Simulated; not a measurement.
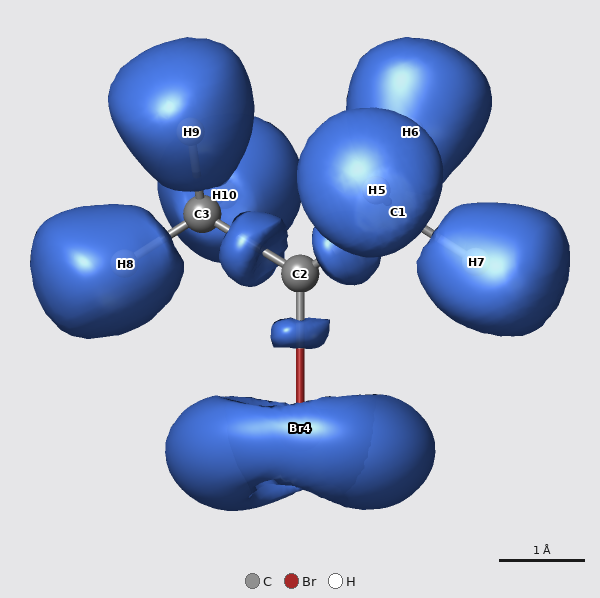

*C3H6Br (charge +1). Isosurface of the ELF at 0.8 (blue), seen at an oblique angle. Only the valence region is drawn (cores and ρ < 0.01 e/Å³ removed).*

Geometry: B3LYP/6-31G*.

Method: isolated molecule in a Gaussian basis; Kohn-Sham density functional theory, functional PBE0.

Input file:

```
crystal:
  periodic: [false, false, false]
  atoms:
    - {symbol: C, position_ang: [-1.876783, 0.740153, -0.087435]}
    - {symbol: C, position_ang: [-0.521161, 0.536872, -0.616576]}
    - {symbol: C, position_ang: [0.460025, 1.629735, -0.660617]}
    - {symbol: Br, position_ang: [-0.044622, -1.112643, -1.233779]}
    - {symbol: H, position_ang: [-2.474957, 1.149761, -0.926140]}
    - {symbol: H, position_ang: [-1.882150, 1.515567, 0.688386]}
    - {symbol: H, position_ang: [-2.366544, -0.176074, 0.247108]}
    - {symbol: H, position_ang: [1.256764, 1.484012, -1.392182]}
    - {symbol: H, position_ang: [-0.038624, 2.598904, -0.784043]}
    - {symbol: H, position_ang: [0.930982, 1.659506, 0.342505]}
basis:
  gaussian: {orbitals: def2-TZVPD}
total_charge: 1
magnetization: {spin_polarized: false, initial_magnetization: 0}
hamiltonian: {xc: pbe0}
output: {forces: true, orbitals: {seedname: orbitals}}
```

Launched as:

```sh
dft run input.yaml --threads 1 --pin off --max-ram 2610MiB --events-out events.jsonl --progress --plain --runs-dir runs
```

**Identify the bonds, lone pairs and shells in this picture.**

The surface consists of one region between bonded Br–C atoms (shared pairs), two regions between bonded C–C atoms (shared pairs), six regions around hydrogen nuclei and one ring or bowl of non-bonding electrons around Br.

Values along some short contacts:
C–C (1.47 Å): the ELF peaks at about 0.95 between the atoms (a covalent bond). C–Br (1.82 Å): the ELF peaks at about 0.90 between the atoms, as expected for a covalent bond.

Timing: the run behind this (10 atoms in its input) took 12 s of wall time on one thread of Arm Neoverse V2. The host was shared with other jobs. The program was a development build.
